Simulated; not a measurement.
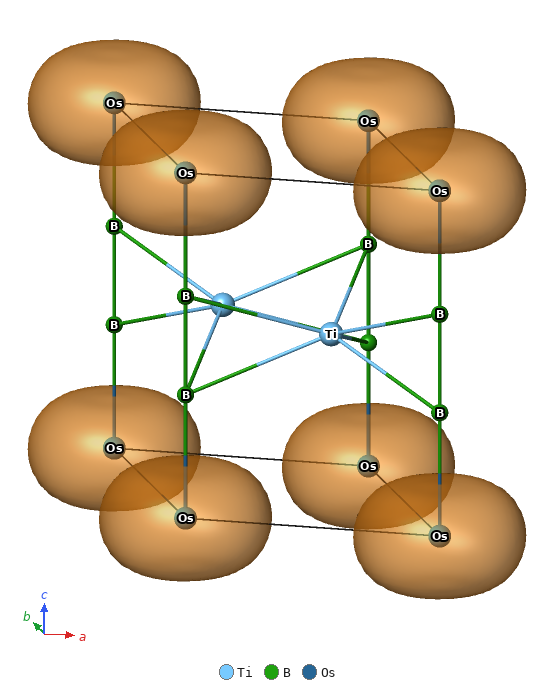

Figure 1: Ti₂B₂Os. Isosurface of the spin density (up minus down) at +0.05 e/Å³ (orange), seen slightly off an axis. Sticks mark near contacts.

Space group P6/mmm; a structure generated by program, which may or may not match a known phase; spin-polarised.

Method: DFT PBE, scalar-relativistic, plane waves, PAW.

In a PAW calculation such maps are meaningful between the atoms, not at the nuclei.

```yaml
crystal:
  lattice:
    - [4.02947, 0.00000, 0.00000]
    - [-2.01474, 3.48963, 0.00000]
    - [0.00000, 0.00000, 5.52365]
  atoms:
    - { symbol: Ti, position: [0.33333, 0.66667, 0.50000] }
    - { symbol: Ti, position: [0.66667, 0.33333, 0.50000] }
    - { symbol: B, position: [0.00000, 0.00000, 0.35753] }
    - { symbol: B, position: [0.00000, 0.00000, 0.64247] }
    - { symbol: Os, position: [0.00000, 0.00000, 0.00000] }
```

Which atoms carry the moments, and with what signs?

The largest spin moments sit on Os: +0.8 μB in one cell of 5 atoms: parallel main moments, as they must be, since the calculation's own cell holds one magnetic site. The cell of the calculation (5 atoms) carries 1.5 μB of net spin moment.

Timing: the PBE cell relaxation behind this (5 atoms in its input) needed 4.6 min (wall time) on one thread of Arm Neoverse N1, with a peak memory of 0.6 GiB. The command was `dft run input.yaml --threads 1 --pin off --max-ram 2560MiB --backend cpu --events-out ev --progress --plain --runs-dir out`. The host was shared, and the program was a development build.
